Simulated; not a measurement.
## Single-point calculation, with input and output: Ta2N2

System: Ta2N2, multiplicity 3.
Method: UKS RPBE/def2-SVPD.

The geometry was changed on purpose from one at this level: r2SCAN-D4/def2-TZVP.

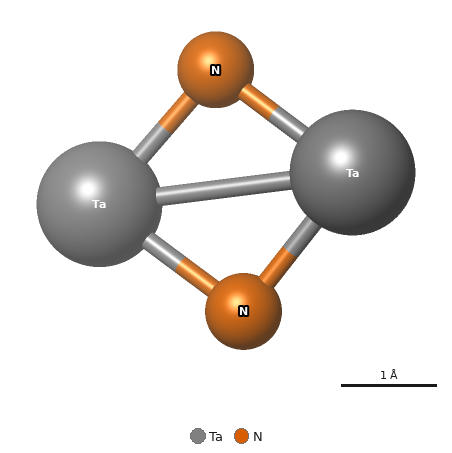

Fig. 1: The structure (ball-and-stick view, seen at a tilt). Sticks mark near contacts.

## What the run reported

```csv
quantity,value
outcome,refused by the program
hardware,"4 threads of Arm Neoverse V2, 23 GiB of memory available, shared host"
```

This input holds a deliberate fault: key. The program refused the input: “YAML parse error: error: line 12 column 1: unknown field `outputs`, expected one of crystal, accuracy, basis, kpoints, hamiltonian, magnetization, projection, total_charge, correlation, batch, efield, external_charges, scf, relax, neb, saddle, md, ramp, phonons, dielectric, real_time, elastic, magnetic_configurations, …”

## The input
```yaml
crystal:
  periodic: [false, false, false]
  atoms:
    - {symbol: Ta, position_ang: [1.394758, 0.054750, -0.043041]}
    - {symbol: Ta, position_ang: [-1.400779, 0.029640, 0.031024]}
    - {symbol: N, position_ang: [-0.011201, 1.296431, 0.142195]}
    - {symbol: N, position_ang: [-0.041189, -1.267679, -0.071584]}
basis:
  gaussian: {orbitals: def2-SVPD}
magnetization: {spin_polarized: true, initial_magnetization: 2}
hamiltonian: {xc: {name: RPBE}}
outputs: {forces: true}
```

Launch command:
```bash
dft run in.yaml --threads 4 --pin off --events-out ev --progress --plain --max-ram 3916MiB
```

## Log
```
Error: YAML parse error: error: line 12 column 1: unknown field `outputs`, expected one of crystal, accuracy, basis, kpoints, hamiltonian, magnetization, projection, total_charge, correlation, batch, efield, external_charges, scf, relax, neb, saddle, md, ramp, phonons, dielectric, real_time, elastic, magnetic_configurations, gw, evaluate, workflow, output, checkpoint, execution
  --> <input>:12:1
   |
10 | magnetization: {spin_polarized: true, initial_magnetization: 2}
11 | hamiltonian: {xc: {name: RPBE}}
12 | outputs: {forces: true}
   | ^ unknown field `outputs`, expected one of crystal, accuracy, basis, kpoints, hamiltonian, magnetization, projection, total_charge, correlation, batch, efield, external_charges, scf, relax, neb, saddle, md, ramp, phonons, dielectric, real_time, elastic, magnetic_configurations, gw, evaluate, workflow, output, checkpoint, execution
```

Run time: the run behind this (4 atoms in its input) lasted 0.05 s of wall time on 4 threads of Arm Neoverse V2. The machine was shared, and the program was a development build.
